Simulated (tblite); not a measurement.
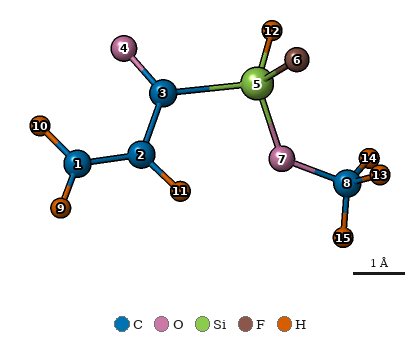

*The structure as given in the input (ball-and-stick view, seen at a tilt; atoms are numbered from 1 in the order of the input).*

# C4H7FO2Si: frequency calculation

The run: frequency calculation of C4H7FO2Si. Method and program: GFN2-xTB harmonic vibrations, gas phase (tblite 0.8.0).

It belongs to a series of runs on one base structure; here: H on Si replaced by OCH3.

**Input file**
```
{"job": {"kind": "ir", "xc": "GFN2-xTB", "basis": "xTB"}, "charge": 0, "multiplicity": 1}
C     -3.112710     0.394027    -0.006371
C     -1.820015     0.090676    -0.034484
C     -0.898842     0.506014     1.043866
O     -1.278202     1.146922     2.005001
Si     0.936112    -0.036454     0.939838
F      1.031883    -1.587563     1.398691
O      1.300600     0.051856    -0.625220
C      2.453729    -0.368081    -1.309571
H     -3.797292     0.098756    -0.783822
H     -3.514947     0.960760     0.818565
H     -1.379916    -0.474212    -0.842824
H      1.824704     0.647121     1.857529
H      2.612990    -1.437829    -1.166459
H      3.330266     0.171465    -0.948377
H      2.307228    -0.155468    -2.368273
```

The first line tells a small driver script what to run in tblite; the rest is the geometry in Å.

Hardware: 1 CPU thread, shared host.

Command:
```bash
OMP_NUM_THREADS=1 python <driver script> task.json out
```

**The program's output**
```
mode    cm-1     km/mol
  1     -17.3      0.06
  2      21.1      5.10
  3      83.8      1.33
  4      86.0      1.76
  5      90.1      0.76
  6     131.5     13.07
  7     187.2      4.14
  8     268.8     20.23
  9     287.6     19.96
 10     346.7     21.57
 11     404.0      2.93
 12     435.3     34.73
 13     641.3     41.61
 14     669.7    171.76
 15     689.3     37.39
 16     721.1     28.15
 17     774.4    119.76
 18     820.1    226.52
 19     912.4      3.03
 20    1011.8     22.91
 21    1023.4     27.54
 22    1073.7     19.67
 23    1124.6     10.91
 24    1128.8     62.07
 25    1155.2    178.13
 26    1279.1      3.83
 27    1376.0     10.13
 28    1408.7      1.50
 29    1472.3      6.66
 30    1478.4      4.20
 31    1631.2    121.56
 32    1703.4    114.06
 33    2381.0    219.83
 34    2974.6     27.29
 35    2983.3     31.86
 36    3001.7     16.65
 37    3081.3     15.74
 38    3093.6      9.20
 39    3126.5     22.74
```

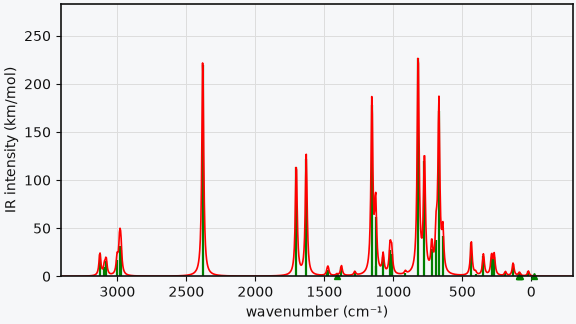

*Harmonic infrared spectrum, unscaled: sticks (degenerate modes added up, dark ones marked on the axis) with a Lorentzian envelope of 16 cm⁻¹ full width, scaled to the tallest stick; imaginary modes are drawn at negative wavenumbers.*

39 modes from 17i to 3126 cm⁻¹, 1 imaginary beyond 8i (17i cm⁻¹): not a clean minimum; so soft a mode can be a shallow saddle, an incomplete relaxation or noise of the force constants. The strongest line is at 820 cm⁻¹ (227 km/mol).

**Summary**

- outcome: converged
- total energy: −728.4929 eV
- zero-point energy: 64.4440 kcal/mol
- wall time: 1.5 s
- peak memory: 0.18 GiB

Hardware: one thread of Intel Xeon at 2.5 GHz. The machine was shared with other jobs.
